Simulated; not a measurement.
```sh
dft run in.yaml --threads 2 --pin off --events-out ev --progress --plain --max-ram 4352MiB
```

```yaml
crystal:
  periodic: [false, false, false]
  atoms:
    - {symbol: O, position_ang: [-0.592262, -0.828387, -0.046815]}
    - {symbol: C, position_ang: [0.252243, 0.186898, 0.077325]}
    - {symbol: Se, position_ang: [1.764495, 0.099060, 0.958776]}
    - {symbol: H, position_ang: [-1.359324, -0.563787, -0.570039]}
    - {symbol: H, position_ang: [-0.065150, 1.106217, -0.419247]}
basis:
  gaussian: {orbitals: def2-TZVPP}
hamiltonian: {xc: {name: B3LYP}, dispersion: d4}
```

Work out the structure from the coordinates.

Formula CH2OSe. This geometry has Cs symmetry. All atoms lie on one plane. Coordination: 1 O bent; 1 C trigonal planar.

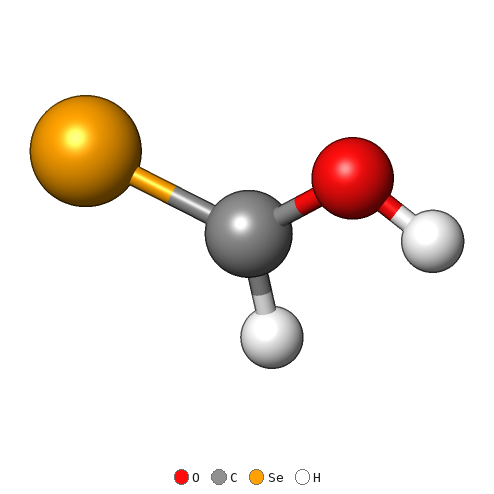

Cost: the B3LYP-D4/def2-TZVPP run behind this (5 atoms in its input) took 1.7 s of wall time on 2 threads of Arm Neoverse V2. The host was shared with other jobs. The program was a development build.
